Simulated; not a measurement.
```yaml
crystal:
  lattice:
    - [3.27251, -5.66815, 0.00000]
    - [3.27251, 5.66815, 0.00000]
    - [0.00000, 0.00000, 10.59278]
  atoms:
    - { symbol: Zn, position: [0.29671, 0.14836, 0.26526] }
    - { symbol: Zn, position: [0.32733, 0.16367, 0.74281] }
    - { symbol: Zn, position: [0.85164, 0.14836, 0.26526] }
    - { symbol: Zn, position: [0.83633, 0.16367, 0.74281] }
    - { symbol: Zn, position: [0.33333, 0.66667, 0.24631] }
    - { symbol: Zn, position: [0.33333, 0.66667, 0.75861] }
    - { symbol: Zn, position: [0.85164, 0.70329, 0.26526] }
    - { symbol: Zn, position: [0.83633, 0.67267, 0.74281] }
    - { symbol: Zn, position: [0.66667, 0.33333, 0.95764] }
    - { symbol: Zn, position: [0.66667, 0.33333, 0.49967] }
    - { symbol: Zn, position: [0.16435, 0.32870, 0.00093] }
    - { symbol: Zn, position: [0.17101, 0.34202, 0.50478] }
    - { symbol: Zn, position: [0.67130, 0.83565, 0.00093] }
    - { symbol: Zn, position: [0.65798, 0.82899, 0.50478] }
    - { symbol: Zn, position: [0.16435, 0.83565, 0.00093] }
    - { symbol: Zn, position: [0.17101, 0.82899, 0.50478] }
    - { symbol: Se, position: [0.66667, 0.33333, 0.17847] }
    - { symbol: O, position: [0.66667, 0.33333, 0.68965] }
    - { symbol: O, position: [0.16618, 0.33235, 0.19008] }
    - { symbol: O, position: [0.17020, 0.34040, 0.69004] }
    - { symbol: O, position: [0.66765, 0.83382, 0.19008] }
    - { symbol: O, position: [0.65960, 0.82980, 0.69004] }
    - { symbol: O, position: [0.16618, 0.83382, 0.19008] }
    - { symbol: O, position: [0.17020, 0.82980, 0.69004] }
    - { symbol: O, position: [0.32719, 0.16360, 0.45038] }
    - { symbol: O, position: [0.32234, 0.16117, 0.92892] }
    - { symbol: O, position: [0.83640, 0.16360, 0.45038] }
    - { symbol: O, position: [0.83883, 0.16117, 0.92892] }
    - { symbol: O, position: [0.33333, 0.66667, 0.43642] }
    - { symbol: O, position: [0.33333, 0.66667, 0.94568] }
    - { symbol: O, position: [0.83640, 0.67281, 0.45038] }
    - { symbol: O, position: [0.83883, 0.67766, 0.92892] }
```

Space group P3m1; a generated structure, not necessarily the stable one.

The calculation used an electronic-structure code, DFT r2SCAN, scalar-relativistic, plane waves, PAW.

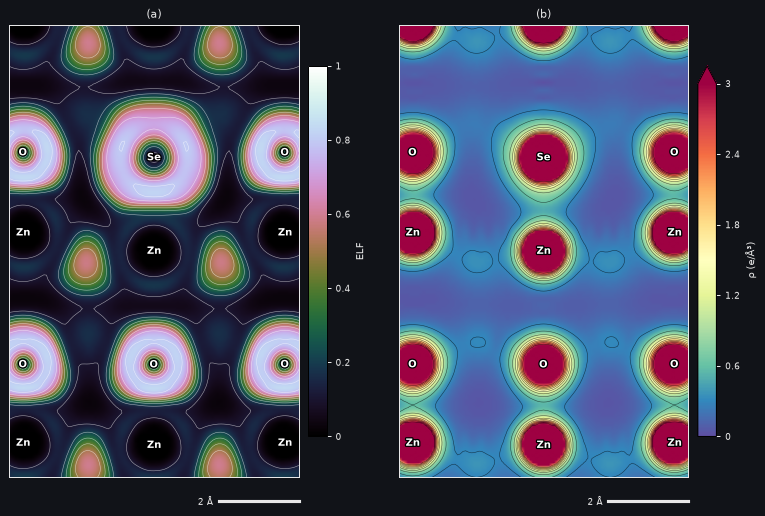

Zn$_{16}$SeO$_{15}$. (a) electron localisation function; (b) valence pseudo-density on the (100) plane of the conventional cell.

Core electrons are frozen (PAW), and the valence fields are smoothed inside the atomic spheres.

**Interpret the plot.**

- The section cuts through Zn, Se and O sites.
- Zn–O (1.96 Å): ρ is about 0.6 e/Å³ halfway; the ELF peaks at about 0.85 in the valence shell of O, 0.6 Å from its nucleus, and is about 0.25 at the midpoint (no localised pair shows between them).
- Zn–O (2.01 Å): ρ at the midpoint is about 0.55 e/Å³; the ELF peaks at about 0.85 in the valence shell of O, 0.6 Å from its nucleus, and is about 0.25 at the midpoint; no shared electron pair shows on this line.
- Zn–Se (2.34 Å): ρ at the midpoint is about 0.56 e/Å³, with its minimum of 0.48 e/Å³ about 1.0 Å from Zn; the ELF is about 0.55 at the midpoint.
- Between the atoms the lowest density in this plane is 0.02 e/Å³.

Time and hardware: the run behind this (32 atoms in its input) needed 36 s (wall time) on 8 threads of Intel Xeon 6975P-C (Granite Rapids), with a peak memory of 4.6 GiB. Launch command: `dft run input.yaml --threads 8 --pin off --max-ram 22528MiB --backend cpu --events-out ev --progress --plain --runs-dir out`. The host was shared, so the time is rough. The program was a development build.
